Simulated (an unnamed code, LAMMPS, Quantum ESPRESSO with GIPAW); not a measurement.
# B12Ca6O24: from melt to NMR spectrum, part 3 of 3

LAMMPS, the unnamed code and Quantum ESPRESSO with GIPAW; PBEsol.

So far. Step 3 (Electric field gradients): The largest coupling is 7.0 MHz, on O26 (bridging B-O-B).

### 5. Magnetic response

Level of this step: DFT, PBEsol, plane-wave PAW (pslibrary 1.0.0 recipes), scalar-relativistic, GIPAW shieldings (Quantum ESPRESSO with GIPAW).

Linear response to a magnetic field of long wavelength gives the induced current, and from it the shielding tensor of every atom at once.

nmr.in

```
&inputgipaw
  job = 'nmr'
  prefix = 'x'
  tmp_dir = './tmp/'
  restart_mode = 'from_scratch'
  verbosity = 'low'
  q_gipaw = 0.01
  spline_ps = .true.
  conv_threshold = 1.0d-12
  use_nmr_macroscopic_shape = .false.
  pawproj(1) = .true.
  pawproj(2) = .true.
  pawproj(3) = .true.
/
```

On the command line:

```
> mpirun -np 4 gipaw.x -in nmr.in > nmr.out
```

Output:

```text
[banner, memory and clock lines left out]
[a note of our patched build left out]

     Parallelizing q-star over 1 images

     IMPORTANT: XC functional enforced from input :
     Exchange-correlation= PBESOL
                           (   1   4  10   8   0   0   0)
     Any further DFT definition will be discarded
     Please, verify this is what you really want

     Check: negative core charge=   -0.000004

     negative rho (up, down):  1.765E-04 0.000E+00
[...]
projs nearly linearly dependent: l=0  n1,n2= 1, 2  s=  0.99168239
[...]
alpha_pv=     76.0903 eV

     spline_ps is .false., expect some extrapolation errors

     q-space interpolation up to    60.00 Rydberg

     GIPAW job: nmr
     NMR macroscopic correction: no
[...]
Computing the magnetic susceptibility     isolve=0    ethr=  0.1000E-11
     Starting from scratch
     k-point #    1 of     1      pool #  1

     End of magnetic susceptibility calculation

     f-sum rule (1st term):
          -230.4069          0.0700          0.0558
             0.0690       -230.3309          0.1924
             0.0555          0.2028       -230.4072

     f-sum rule (2nd term):
            -5.5858         -0.0051          0.0023
            -0.0040         -5.5934         -0.0207
             0.0023         -0.0205         -5.5768

     f-sum rule (should be  -235.9886):
          -235.9927          0.0648          0.0581
             0.0650       -235.9243          0.1718
             0.0578          0.1823       -235.9839

[... susceptibilities left out ...]
     Contributions to the NMR chemical shifts: -------------------------------

     Macroscopic shape contribution in ppm:                    0.00
             0.0000          0.0000          0.0000
             0.0000          0.0000          0.0000
             0.0000          0.0000          0.0000

     Core contribution in ppm:

     Atom  1  B   pos: (  0.811096  0.375513  0.905390)  core sigma:         164.77
     Atom  2  B   pos: (  0.889313  0.110179  0.154524)  core sigma:         164.77
     Atom  3  B   pos: (  0.232817  0.488821  0.047190)  core sigma:         164.77
     Atom  4  B   pos: (  0.698482  0.830419  0.901145)  core sigma:         164.77
     Atom  5  B   pos: (  0.724835  0.053517  0.427270)  core sigma:         164.77
[...]
Atom 12  B   pos: (  0.480005  0.739242  0.412839)  core sigma:         164.77
     Atom 13  Ca  pos: (  0.962137  0.132635  0.702240)  core sigma:        1264.01
     Atom 14  Ca  pos: (  0.285794  0.450223  0.447353)  core sigma:        1264.01
     Atom 15  Ca  pos: (  0.501730  0.176846  0.163569)  core sigma:        1264.01
     Atom 16  Ca  pos: (  0.035331  0.735733  0.108653)  core sigma:        1264.01
     Atom 17  Ca  pos: (  0.342554  0.822576  0.745175)  core sigma:        1264.01
     Atom 18  Ca  pos: (  0.917844  0.367904  0.335507)  core sigma:        1264.01
     Atom 19  O   pos: (  0.753950  0.119590  0.265056)  core sigma:         270.50
     Atom 20  O   pos: (  0.032165  0.122622  0.233007)  core sigma:         270.50
     Atom 21  O   pos: (  0.459902  0.284702  0.631804)  core sigma:         270.50
     Atom 22  O   pos: (  0.541393  0.601689  0.329520)  core sigma:         270.50
     Atom 23  O   pos: (  0.288872  0.213405  0.321224)  core sigma:         270.50
[...]
Atom 42  O   pos: (  0.346544  0.333460  0.897891)  core sigma:         270.50

     Bare contribution in ppm:

     Atom  1  B   pos: (  0.811096  0.375513  0.905390)  bare sigma:         -45.48
[...]
Atom  2  B   pos: (  0.889313  0.110179  0.154524)  bare sigma:         -45.76
[...]
Atom  3  B   pos: (  0.232817  0.488821  0.047190)  bare sigma:         -56.46
[...]
Atom  4  B   pos: (  0.698482  0.830419  0.901145)  bare sigma:         -54.94
[...]
Atom 18  Ca  pos: (  0.917844  0.367904  0.335507)  Total sigma:        1062.94
[...]
Ca     18    anisotropy:    -44.78    eta:    0.4810
[...]
Atom 19  O   pos: (  0.753950  0.119590  0.265056)  Total sigma:         137.22
[...]
O      19    anisotropy:    -61.99    eta:    0.3142
[...]
Atom 20  O   pos: (  0.032165  0.122622  0.233007)  Total sigma:         151.43
[...]
O      20    anisotropy:    -82.76    eta:    0.6339
[...]
Atom 21  O   pos: (  0.459902  0.284702  0.631804)  Total sigma:         131.55
[...]
O      21    anisotropy:    142.71    eta:    0.9108
[...]
Atom 22  O   pos: (  0.541393  0.601689  0.329520)  Total sigma:         153.64
[...]
O      22    anisotropy:   -114.84    eta:    0.8526
[...]
Atom 23  O   pos: (  0.288872  0.213405  0.321224)  Total sigma:          36.02
[...]
O      23    anisotropy:    -97.48    eta:    0.9126
[...]
Atom 24  O   pos: (  0.960480  0.681467  0.627927)  Total sigma:         137.23
[...]
O      24    anisotropy:   -132.65    eta:    0.8701
[...]
Atom 25  O   pos: (  0.827540  0.884771  0.491624)  Total sigma:         133.29
[...]
O      25    anisotropy:    -87.52    eta:    0.7746
[...]
Atom 26  O   pos: (  0.692246  0.322302  0.790611)  Total sigma:         151.73
[...]
O      26    anisotropy:    124.20    eta:    0.7313
[...]
Atom 27  O   pos: (  0.885030  0.639303  0.349201)  Total sigma:          64.14
[...]
O      27    anisotropy:    177.44    eta:    0.5493
[...]
Atom 28  O   pos: (  0.867819 -0.026648  0.039340)  Total sigma:         155.31
[...]
O      28    anisotropy:     59.52    eta:    0.7655
[...]
Atom 29  O   pos: (  0.905309  0.508729  0.841870)  Total sigma:         143.81
[...]
O      29    anisotropy:     81.98    eta:    0.9328
[...]
Atom 30  O   pos: (  0.236987  0.590727  0.830346)  Total sigma:          58.91
[...]
O      30    anisotropy:    130.78    eta:    0.8713
[...]
Atom 31  O   pos: (  0.227848  0.144958  0.713109)  Total sigma:          21.59
[...]
O      31    anisotropy:    284.55    eta:    0.5348
[...]
Atom 32  O   pos: (  0.166273  0.502197  0.197773)  Total sigma:          68.15
[...]
O      32    anisotropy:    179.10    eta:    0.7806
[...]
Atom 33  O   pos: (  0.616205  0.000501  0.840092)  Total sigma:          55.83
[...]
O      33    anisotropy:    174.33    eta:    0.7627
[...]
Atom 34  O   pos: (  0.351921  0.707253  0.504143)  Total sigma:          51.33
[...]
O      34    anisotropy:    156.25    eta:    0.4516
[...]
Atom 35  O   pos: (  0.698991  0.439036  0.160300)  Total sigma:         146.56
[...]
O      35    anisotropy:     96.52    eta:    0.7644
[...]
Atom 36  O   pos: (  0.547525  0.890098  0.405491)  Total sigma:         168.73
[...]
O      36    anisotropy:     74.78    eta:    0.9432
[...]
Atom 37  O   pos: (  0.900685  0.261933  0.060717)  Total sigma:         149.79
[...]
O      37    anisotropy:    -46.21    eta:    0.3450
[...]
Atom 38  O   pos: (  0.271941  0.003805  0.125486)  Total sigma:          63.38
[...]
O      38    anisotropy:    174.29    eta:    0.5712
[...]
Atom 39  O   pos: (  0.630193  0.705294  0.077929)  Total sigma:         137.05
[...]
O      39    anisotropy:    -65.43    eta:    0.5215
[...]
Atom 40  O   pos: (  0.720284  0.207965  0.530589)  Total sigma:         146.95
[...]
O      40    anisotropy:   -104.60    eta:    0.5684
[...]
Atom 41  O   pos: (  0.020929  0.423769  0.573078)  Total sigma:          63.78
[...]
O      41    anisotropy:    148.77    eta:    0.4105
[...]
Atom 42  O   pos: (  0.346544  0.333460  0.897891)  Total sigma:         128.28
[...]
O      42    anisotropy:   -105.25    eta:    0.9694
[...]
```

This build of gipaw.x prints that it isn't audited and that its numbers are no references by themselves.

The f-sum rule, a check on cutoff and mesh, is missed by at most 0.064 electrons on its diagonal, or 0.002 an atom. Its off-diagonal terms don't vanish on a single k-point.

### 6. NMR parameters atom by atom

A spectrum shows classes of sites and no single atoms, so each atom is labelled by its neighbours.

The shieldings hold no macroscopic shape term. Neighbours count within bond cut-offs, each next neighbour once, also across a shared edge; Qn counts bridges to any network cation, and angles are those at anions between two network cations; modifiers count anions within a fixed reach (Li 2.6, Na and Ca 3.0, Sr 3.2, Ba 3.4, K 3.45 Å to O), and bonds to H stay out of an anion's mean; (×n) marks like atoms. Qn is a tetrahedron with n bridging anions; a number in brackets is a coordination number. C_Q is for 11B, 17O and 43Ca.

```tsv
atom	surroundings	further	mean bond (Å)	bridge angle (°)	σ_iso (ppm)	span (ppm)	C_Q (MHz)	η_Q
B1	B[4]	next 4 B	1.471	138	88.9	6.3	-0.32	0.59
B2	B[4]	next 4 B	1.472	131	88.1	4.5	0.14	0.36
B3	B[3]	next 1 B	1.389	125	69.4	41.4	2.37	0.61
B4	B[3]	next 2 B	1.378	134	71.7	47.1	2.40	0.53
B5	B[4]	next 4 B	1.479	137	88.0	7.3	0.44	0.57
B6	B[3]	next 1 B	1.379	142	68.9	35.9	2.30	0.54
B7	B[3]	next 3 B	1.372	138	74.8	6.3	2.39	0.19
B8	B[3]	next 2 B	1.385	126	68.6	49.1	2.67	0.49
B9	B[3]	next 2 B	1.377	131	71.2	39.4	2.37	0.32
B10	B[3]	next 3 B	1.374	141	76.2	12.2	2.35	0.11
B11	B[3]	next 2 B	1.390	126	68.8	32.1	2.59	0.21
B12	B[3]	next 2 B	1.380	137	71.4	47.5	2.32	0.63
Ca13	Ca[7]	-	2.452	-	1064	93	3.53	0.06
Ca14	Ca[6]	-	2.407	-	1052	108	6.52	0.36
Ca15	Ca[8]	-	2.533	-	1049	145	5.42	0.43
Ca16	Ca[7]	-	2.416	-	1034	73	-3.14	0.67
Ca17	Ca[5]	-	2.296	-	1027	78	4.17	0.88
Ca18	Ca[8]	-	2.456	-	1063	52	2.93	0.80
O19	bridging B-O-B	near 2 Ca	1.465	133	137.2	-	-6.14	0.39
O20	bridging B-O-B	near 2 Ca	1.430	142	151.4	-	-6.29	0.06
O21	bridging B-O-B	near 1 Ca	1.410	127	131.5	-	6.90	0.74
O22	bridging B-O-B	near 1 Ca	1.406	131	153.6	-	-5.51	0.18
O23	non-bridging B-O	near 2 Ca	1.351	-	36.0	-	-3.23	0.96
O24	bridging B-O-B	-	1.407	126	137.2	-	-5.83	0.97
O25	bridging B-O-B	near 1 Ca	1.427	136	133.3	-	-6.17	0.40
O26	bridging B-O-B	near 2 Ca	1.395	161	151.7	-	-7.04	0.42
O27	non-bridging B-O	near 2 Ca	1.337	-	64.1	-	3.84	0.59
O28	bridging B-O-B	near 2 Ca	1.462	113	155.3	-	-5.30	0.91
O29	bridging B-O-B	near 1 Ca	1.426	127	143.8	-	-6.23	0.76
O30	non-bridging B-O	near 2 Ca	1.357	-	58.9	-	3.40	0.79
O31	non-bridging B-O	near 2 Ca	1.328	-	21.6	-	5.36	0.10
O32	non-bridging B-O	near 3 Ca	1.373	-	68.2	-	4.10	0.75
O33	non-bridging B-O	near 2 Ca	1.338	-	55.8	-	4.51	0.34
O34	non-bridging B-O	near 2 Ca	1.334	-	51.3	-	3.98	0.24
O35	bridging B-O-B	near 2 Ca	1.446	126	146.6	-	-5.26	0.13
O36	bridging B-O-B	near 1 Ca	1.403	143	168.7	-	-6.91	0.55
O37	bridging B-O-B	near 2 Ca	1.482	137	149.8	-	-6.45	0.19
O38	non-bridging B-O	near 3 Ca	1.375	-	63.4	-	2.87	1.00
O39	bridging B-O-B	-	1.361	156	137.1	-	-6.74	0.47
O40	bridging B-O-B	near 2 Ca	1.462	137	147.0	-	-5.85	0.67
O41	non-bridging B-O	near 3 Ca	1.364	-	63.8	-	3.47	0.94
O42	bridging B-O-B	near 1 Ca	1.419	125	128.3	-	6.37	0.94
```

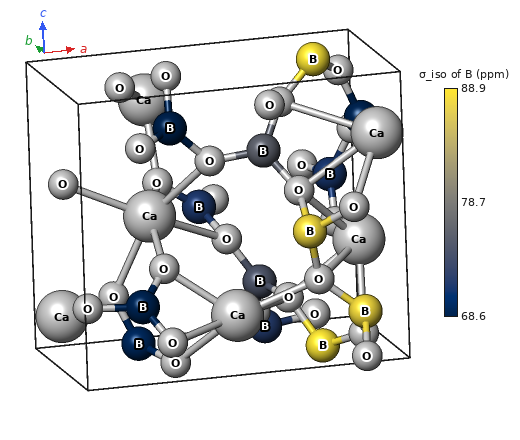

The B atoms coloured by σ_iso. Bonds to atoms that aren't drawn are left out. Some periodic images of atoms are drawn too.

Gathered by surroundings (P_Q = |C_Q| (1 + η²/3)^½):

```tsv
nucleus	surroundings	atoms	scale	mean (ppm)	range (ppm)	mean P_Q (MHz)
11B	B[3]	9	σ_iso	71.2	68.6 to 76.2	2.49
11B	B[4]	3	σ_iso	88.3	88.0 to 88.9	0.31
17O	non-bridging B-O	9	σ_iso	53.7	21.6 to 68.2	4.13
17O	bridging B-O-B	15	σ_iso	144.8	128.3 to 168.7	6.55
43Ca	Ca[5]	1	σ_iso	1027	-	4.68
43Ca	Ca[7]	2	σ_iso	1049	1034 to 1064	3.45
43Ca	Ca[6]	1	σ_iso	1052	-	6.66
43Ca	Ca[8]	2	σ_iso	1056	1049 to 1063	4.41
```

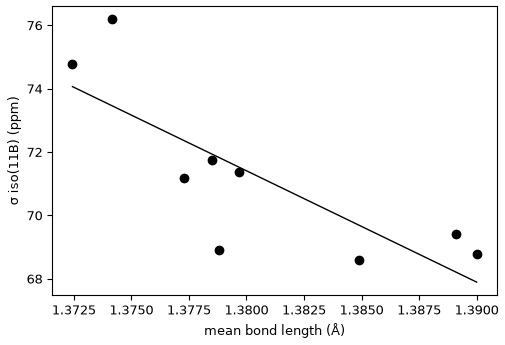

σ_iso of the B[3] sites against their mean bond length, with a straight-line fit.

### 7. Outcome

- non-bridging anions per network cation: 0.75
- share of four-coordinate boron: 3 of 12
- 11B, B with 3 neighbours: 9 atoms, mean σ_iso 71.2 ppm, mean P_Q 2.49 MHz
- 11B, B with 4 neighbours: 3 atoms, mean σ_iso 88.3 ppm, mean P_Q 0.31 MHz
- 17O, non-bridging B-O: 9 atoms, mean σ_iso 53.7 ppm, mean P_Q 4.13 MHz
- 17O, bridging B-O-B: 15 atoms, mean σ_iso 144.8 ppm, mean P_Q 6.55 MHz
- 43Ca, Ca with 5 neighbours: 1 atom, mean σ_iso 1027 ppm, mean P_Q 4.68 MHz
- 43Ca, Ca with 7 neighbours: 2 atoms, mean σ_iso 1049 ppm, mean P_Q 3.45 MHz
- 43Ca, Ca with 6 neighbours: 1 atom, mean σ_iso 1052 ppm, mean P_Q 6.66 MHz
- 43Ca, Ca with 8 neighbours: 2 atoms, mean σ_iso 1056 ppm, mean P_Q 4.41 MHz

In words: The 42 atoms fall into 8 classes of surroundings; 11B covers σ_iso 68.6 to 88.9 ppm over B[3] and B[4]. Higher coordination shields B: the mean shift (read from the shieldings) drops by 17 ppm for each further neighbour. Planar BO3 has the far larger coupling (P_Q 2.5 against 0.3 MHz), which broadens its line and pulls it towards the narrow BO4 line, the more so the weaker the magnet. Non-bridging oxygens have smaller couplings than bridging ones (mean P_Q 4.1 against 6.5 MHz), as their bonds to the modifiers are more ionic. The 43Ca classes overlap, and bond length explains only part of their spread (correlation with the shift (read from the shieldings) -0.65 over 6 atoms). Over the 9 sites of class B[3], σ_iso falls with the mean bond length, by 3.5 ppm for each 0.01 Å (correlation -0.80). The cell shrank by 11.7 % in volume. The shares of structural units belong to this one small cell, cooled at 20 K/ps, and are not those of a real glass; strain and the lack of motion tend to raise C_Q of tetrahedral and modifier sites. In tests on four oxide crystals this set-up gave field gradients 4 to 9 % above those of a second PAW code at oxygen, and 6 % below at Al in corundum. Semilocal functionals place the empty d states of Ca too low, which deshields neighbouring O and F too much. The response used a single k-point, (¼, ¼, ¼). In tests on three oxide cells of about 25 atoms that left errors of 1 to 3.5 ppm on Si and Al, under 1 ppm on B, Li and H and 5 to 12 ppm on O (r.m.s., against a shifted 2×2×2 mesh); other nuclei were not tested. Spans missed by up to 10 ppm on Si and Al and by tens of ppm on O, so none are given for anions.

[Banner, clock, file and message-heading lines were taken out of the pw.x and gipaw.x logs.]

[Logs are printed without paths, hosts, clocks, repeated set-up lines and the standing remarks that a program may print on its own settings, such as how far it seeks lower states.]

[Hosts, paths, dates, database ids (printed as entryN), source tags and the programs' standing remarks are cut or masked in the printed files.]

[Where a shifted k mesh is named, it is that of the shielding runs; field gradients and relaxations by the unnamed code can have run on the unshifted mesh.]

[This study's Quantum ESPRESSO runs used a patched development version (8.0dev).]
